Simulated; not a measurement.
# CH$_{6}$O$_{3}$Zr: what the fields show

```xyz
11

C    -1.6536    0.6661    0.3538
O     0.9592   -0.9597    1.5760
O     1.3556    0.9100   -1.0062
O    -0.2495   -1.8611   -1.2607
Zr    0.2532   -0.3948   -0.1216
H    -1.4769    1.5367    1.0107
H    -2.1474    1.0359   -0.5627
H    -2.3673   -0.0008    0.8701
H     1.4279   -1.3015    2.3349
H     2.0100    1.4428   -1.4537
H    -0.3454   -2.6234   -1.8281
```

Geometry: PBE0-D4/def2-SVP; core potentials replace the inner electrons of Zr.

Computed with isolated molecule in a Gaussian basis; Kohn-Sham density functional theory, functional PBE0.

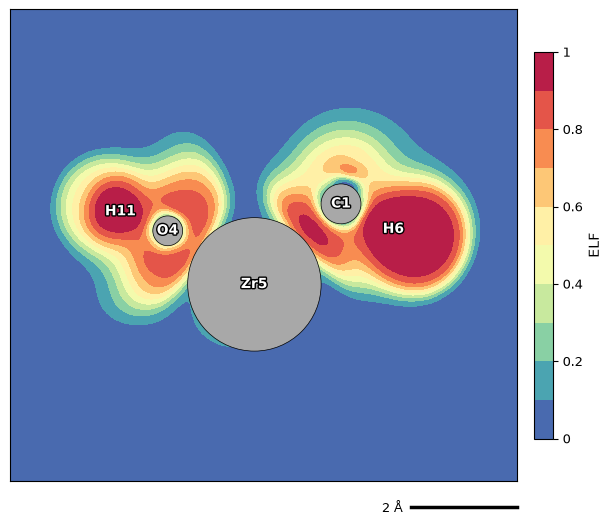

Figure 1. Electron localisation function on the plane of atoms Zr5, C1 and H6. Grey discs cover the atomic cores.

**Interpret the plot.**

The section cuts through C, O, Zr and H sites.
Zr–O (1.92 Å): the ELF peaks at about 0.80 in the valence shell of O, 0.5 Å from its nucleus, and drops to about 0.20 between the two atoms.
C–Zr (2.23 Å): the ELF peaks at about 0.95 in the valence shell of C, 0.7 Å from its nucleus, and is about 0.50 at the midpoint.
O–H (0.96 Å): the ELF climbs to about 1 towards the hydrogen, as it does in any bond to H: an ordinary covalent bond to hydrogen.
C–H (1.10 Å): the ELF climbs to about 1 towards the hydrogen (a covalent bond by its length).

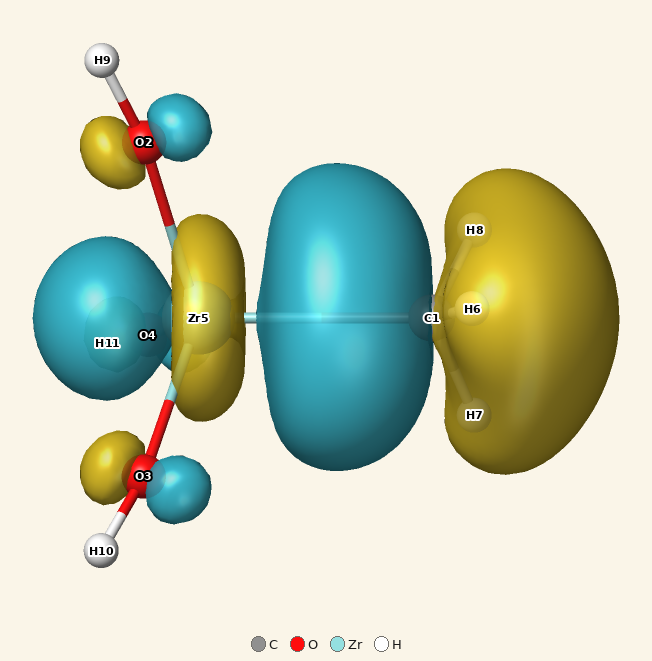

Figure 2. The HOMO at ±0.08 Å⁻³ᐟ² (yellow and cyan are the two phases), seen across its widest extent.

**What is the character of this orbital?**

It lies mainly on C1 (about 55 %) and Zr5 (about 25 %). Its energy is −7.14 eV.

Timing: the run behind this (11 atoms in its input) needed 6.9 s (wall time) on 2 threads of Intel Xeon Platinum 8488C (Sapphire Rapids). The command was `dft run input.yaml --threads 2 --pin off --max-ram 5220MiB --events-out events.jsonl --progress --plain --runs-dir runs`. The host was shared, and the program was a development build.
